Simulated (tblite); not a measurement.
# Geometry relaxation of C3H5BrO

C3H5BrO, computed with GFN2-xTB geometry optimisation, gas phase (tblite 0.8.0).

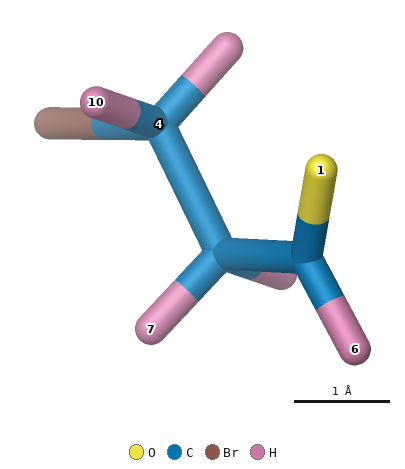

The starting structure (stick view, seen at a tilt; atoms are numbered from 1 in the order of the input). Bond lengths as drawn: Br–C 1.94 Å, C–C 1.49 to 1.52 Å, C–H 1.08 to 1.11 Å and C–O 1.23 Å.

## The input
```
{"job": {"xc": "GFN2-xTB", "basis": "xTB", "kind": "relax"}, "charge": 0, "multiplicity": 1}
O      1.515000     0.903100     1.207000
C      1.445600     0.166600     0.224800
C      0.179500    -0.337400    -0.378400
C     -1.039300     0.210700     0.344800
Br    -2.663200    -0.471800    -0.479100
H      2.369300    -0.193300    -0.256900
H      0.192500    -1.425800    -0.360800
H      0.170000    -0.016000    -1.427400
H     -1.089700     1.291700     0.317200
H     -1.070700    -0.123100     1.401800
```

The first line tells a small driver script what to run in tblite; the rest is the geometry in Å.

Hardware: 1 CPU thread, shared host.

Launch command:
```bash
OMP_NUM_THREADS=1 python <driver script> task.json out
```

## What the program printed
```
step      E/eV     max force
  0    -465.10025    2.514
  1    -465.09658    3.231
  2    -465.15106    0.362
  3    -465.15237    0.114
  4    -465.15317    0.132
  5    -465.15364    0.121
  6    -465.15388    0.056
  7    -465.15403    0.042
  8    -465.15418    0.058
  9    -465.15426    0.046
 10    -465.15430    0.016
 11    -465.15430    0.016
 12    -465.15432    0.019
 13    -465.15435    0.013
 14    -465.15436    0.012
 15    -465.15437    0.010
 16    -465.15438    0.007
 17    -465.15438    0.005
 18    -465.15438    0.004
 19    -465.15438    0.006
 20    -465.15438    0.004
```

## Trajectory as extended XYZ (Å, eV, eV/Å), 12 frames, from step=0 to step=20
```
10
Properties=species:S:1:pos:R:3:forces:R:3 step=0 energy=-465.10025
O     1.5150    0.9031    1.2070   -0.1890  -1.3070  -1.8440
C     1.4456    0.1666    0.2248    0.4030   1.3200   2.1010
C     0.1795   -0.3374   -0.3784   -0.1290   0.4030  -0.0970
C    -1.0393    0.2107    0.3448   -0.0630  -0.4900   0.6130
Br   -2.6632   -0.4718   -0.4791   -0.0980   0.0130  -0.0540
H     2.3693   -0.1933   -0.2569   -0.0370  -0.0130  -0.0980
H     0.1925   -1.4258   -0.3608   -0.0050  -0.1390  -0.0390
H     0.1700   -0.0160   -1.4274   -0.0210  -0.1250   0.0080
H    -1.0897    1.2917    0.3172    0.0420   0.1670  -0.0710
H    -1.0707   -0.1231    1.4018    0.0980   0.1720  -0.5190
10
Properties=species:S:1:pos:R:3:forces:R:3 step=1 energy=-465.09658
O     1.5123    0.8844    1.1807    0.1500   1.9470   2.5180
C     1.4514    0.1854    0.2549   -0.0650  -2.0440  -2.5020
C     0.1776   -0.3316   -0.3798    0.0680   0.0930   0.1550
C    -1.0402    0.2037    0.3535   -0.0470   0.0180  -0.0150
Br   -2.6646   -0.4716   -0.4799   -0.1070   0.0070  -0.0230
H     2.3688   -0.1935   -0.2583   -0.1210   0.0190  -0.0240
H     0.1924   -1.4278   -0.3613    0.0380   0.1060  -0.0220
H     0.1697   -0.0178   -1.4273   -0.0070  -0.0430  -0.0100
H    -1.0891    1.2941    0.3162    0.0200  -0.0980  -0.0270
H    -1.0693   -0.1206    1.3944    0.0710  -0.0040  -0.0510
10
Properties=species:S:1:pos:R:3:forces:R:3 step=3 energy=-465.15237
O     1.5131    0.8961    1.1950    0.0100   0.0170  -0.0110
C     1.4519    0.1731    0.2425    0.0250  -0.0060   0.1110
C     0.1783   -0.3303   -0.3777    0.0130   0.0410   0.0350
C    -1.0411    0.2040    0.3535   -0.0260  -0.0190  -0.0150
Br   -2.6665   -0.4715   -0.4803   -0.0700   0.0110  -0.0150
H     2.3676   -0.1936   -0.2593   -0.0260  -0.0160  -0.0470
H     0.1929   -1.4260   -0.3619    0.0160   0.0620  -0.0230
H     0.1693   -0.0189   -1.4276   -0.0150  -0.0460   0.0130
H    -1.0887    1.2923    0.3157    0.0120  -0.0360  -0.0240
H    -1.0678   -0.1207    1.3934    0.0590  -0.0080  -0.0240
10
Properties=species:S:1:pos:R:3:forces:R:3 step=5 energy=-465.15364
O     1.5140    0.8981    1.1958    0.0410   0.0630   0.0950
C     1.4532    0.1720    0.2478   -0.0190  -0.0320  -0.0730
C     0.1791   -0.3280   -0.3755   -0.0030   0.0040  -0.0080
C    -1.0427    0.2029    0.3525   -0.0040  -0.0270  -0.0130
Br   -2.6710   -0.4707   -0.4813   -0.0310   0.0160   0.0020
H     2.3658   -0.1946   -0.2621   -0.0270  -0.0090   0.0030
H     0.1940   -1.4222   -0.3634    0.0160   0.0010  -0.0010
H     0.1685   -0.0217   -1.4268    0.0100  -0.0100   0.0180
H    -1.0880    1.2900    0.3141   -0.0080   0.0090  -0.0190
H    -1.0641   -0.1213    1.3919    0.0240  -0.0150  -0.0040
10
Properties=species:S:1:pos:R:3:forces:R:3 step=7 energy=-465.15403
O     1.5164    0.8998    1.1979    0.0260  -0.0210  -0.0090
C     1.4531    0.1723    0.2493   -0.0110   0.0410  -0.0020
C     0.1792   -0.3270   -0.3747   -0.0070  -0.0100  -0.0040
C    -1.0437    0.2017    0.3515   -0.0020   0.0030   0.0000
Br   -2.6744   -0.4695   -0.4815   -0.0090   0.0140   0.0110
H     2.3637   -0.1956   -0.2631   -0.0190  -0.0030   0.0160
H     0.1954   -1.4207   -0.3640    0.0170  -0.0220   0.0090
H     0.1687   -0.0232   -1.4259    0.0160   0.0110  -0.0060
H    -1.0881    1.2891    0.3124   -0.0130  -0.0010  -0.0120
H    -1.0614   -0.1224    1.3911    0.0020  -0.0120  -0.0050
10
Properties=species:S:1:pos:R:3:forces:R:3 step=9 energy=-465.15426
O     1.5197    0.9001    1.1994   -0.0030  -0.0280  -0.0370
C     1.4521    0.1746    0.2493    0.0040   0.0180   0.0300
C     0.1788   -0.3271   -0.3746    0.0000  -0.0010   0.0000
C    -1.0444    0.2010    0.3508   -0.0020   0.0080   0.0010
Br   -2.6771   -0.4678   -0.4807   -0.0020   0.0080   0.0130
H     2.3610   -0.1963   -0.2626   -0.0010   0.0000   0.0000
H     0.1975   -1.4212   -0.3636    0.0140  -0.0030   0.0120
H     0.1700   -0.0233   -1.4257    0.0100   0.0110  -0.0120
H    -1.0892    1.2886    0.3106   -0.0090  -0.0070  -0.0020
H    -1.0596   -0.1239    1.3903   -0.0100  -0.0040  -0.0050
10
Properties=species:S:1:pos:R:3:forces:R:3 step=10 energy=-465.15430
O     1.5203    0.8998    1.1994   -0.0070  -0.0070  -0.0130
C     1.4519    0.1751    0.2493    0.0040  -0.0070   0.0110
C     0.1788   -0.3271   -0.3747    0.0020   0.0030  -0.0020
C    -1.0446    0.2010    0.3507   -0.0010   0.0020  -0.0020
Br   -2.6776   -0.4672   -0.4803   -0.0040   0.0050   0.0100
H     2.3605   -0.1965   -0.2624    0.0040  -0.0010  -0.0050
H     0.1982   -1.4215   -0.3632    0.0120   0.0050   0.0100
H     0.1705   -0.0230   -1.4259    0.0070   0.0060  -0.0060
H    -1.0896    1.2884    0.3103   -0.0070  -0.0030   0.0010
H    -1.0595   -0.1243    1.3900   -0.0100  -0.0020  -0.0040
10
Properties=species:S:1:pos:R:3:forces:R:3 step=12 energy=-465.15432
O     1.5202    0.8997    1.1992   -0.0050   0.0060   0.0060
C     1.4520    0.1750    0.2494    0.0020  -0.0170  -0.0090
C     0.1788   -0.3271   -0.3748    0.0020   0.0020  -0.0030
C    -1.0446    0.2010    0.3507    0.0000   0.0000  -0.0020
Br   -2.6776   -0.4672   -0.4801   -0.0050   0.0050   0.0090
H     2.3606   -0.1965   -0.2625    0.0030  -0.0020  -0.0040
H     0.1984   -1.4214   -0.3631    0.0110   0.0040   0.0090
H     0.1706   -0.0229   -1.4260    0.0070   0.0050  -0.0040
H    -1.0897    1.2884    0.3103   -0.0060  -0.0010   0.0010
H    -1.0597   -0.1243    1.3900   -0.0090  -0.0020  -0.0030
10
Properties=species:S:1:pos:R:3:forces:R:3 step=14 energy=-465.15436
O     1.5196    0.8996    1.1988    0.0040  -0.0010   0.0050
C     1.4522    0.1740    0.2495   -0.0010   0.0080  -0.0090
C     0.1790   -0.3269   -0.3750    0.0000  -0.0020  -0.0010
C    -1.0447    0.2010    0.3505    0.0000  -0.0010  -0.0020
Br   -2.6782   -0.4667   -0.4791   -0.0070   0.0010   0.0030
H     2.3610   -0.1967   -0.2630    0.0000  -0.0030   0.0020
H     0.1995   -1.4210   -0.3622    0.0040  -0.0020   0.0010
H     0.1714   -0.0224   -1.4264    0.0050   0.0000   0.0030
H    -1.0904    1.2882    0.3103   -0.0020   0.0030   0.0000
H    -1.0607   -0.1245    1.3896   -0.0020  -0.0020  -0.0010
10
Properties=species:S:1:pos:R:3:forces:R:3 step=16 energy=-465.15438
O     1.5196    0.8994    1.1989    0.0050  -0.0030  -0.0010
C     1.4523    0.1742    0.2491    0.0010   0.0070   0.0020
C     0.1791   -0.3269   -0.3753    0.0000   0.0000   0.0030
C    -1.0447    0.2009    0.3503   -0.0030   0.0020   0.0000
Br   -2.6789   -0.4664   -0.4785   -0.0050   0.0000   0.0000
H     2.3612   -0.1970   -0.2630   -0.0020   0.0000   0.0020
H     0.2003   -1.4210   -0.3617    0.0010  -0.0010  -0.0020
H     0.1721   -0.0222   -1.4264    0.0010  -0.0020  -0.0010
H    -1.0909    1.2883    0.3104    0.0000  -0.0020   0.0000
H    -1.0612   -0.1248    1.3894    0.0020  -0.0010  -0.0020
10
Properties=species:S:1:pos:R:3:forces:R:3 step=18 energy=-465.15438
O     1.5200    0.8993    1.1990    0.0030   0.0020   0.0010
C     1.4524    0.1746    0.2490    0.0000  -0.0020   0.0040
C     0.1791   -0.3268   -0.3752    0.0000   0.0010   0.0000
C    -1.0448    0.2009    0.3502   -0.0020  -0.0010  -0.0010
Br   -2.6795   -0.4662   -0.4783   -0.0020   0.0010   0.0000
H     2.3611   -0.1971   -0.2629   -0.0010   0.0010   0.0000
H     0.2006   -1.4210   -0.3617    0.0010   0.0020  -0.0010
H     0.1724   -0.0223   -1.4264   -0.0010  -0.0020  -0.0010
H    -1.0910    1.2883    0.3104    0.0000  -0.0010  -0.0010
H    -1.0613   -0.1249    1.3892    0.0020  -0.0010  -0.0010
10
Properties=species:S:1:pos:R:3:forces:R:3 step=20 energy=-465.15438
O     1.5204    0.8994    1.1991    0.0000   0.0030   0.0020
C     1.4524    0.1748    0.2492   -0.0010  -0.0040   0.0010
C     0.1791   -0.3267   -0.3752    0.0000   0.0000  -0.0010
C    -1.0451    0.2009    0.3500    0.0010  -0.0020  -0.0010
Br   -2.6800   -0.4661   -0.4782    0.0000   0.0010   0.0000
H     2.3609   -0.1971   -0.2629    0.0000   0.0000  -0.0010
H     0.2008   -1.4209   -0.3617    0.0000   0.0020   0.0010
H     0.1725   -0.0226   -1.4265    0.0000  -0.0010   0.0000
H    -1.0911    1.2882    0.3103   -0.0010   0.0000  -0.0010
H    -1.0612   -0.1251    1.3890    0.0000  -0.0010   0.0000
```

## Key numbers

```csv
quantity,value
outcome,converged
total energy,−465.1544 eV
peak memory,0.18 GiB
```

Time and hardware: the GFN2-xTB geometry optimisation behind this (10 atoms in its input) took 0.11 s on one thread of Arm Neoverse V1. The machine was shared with other jobs.
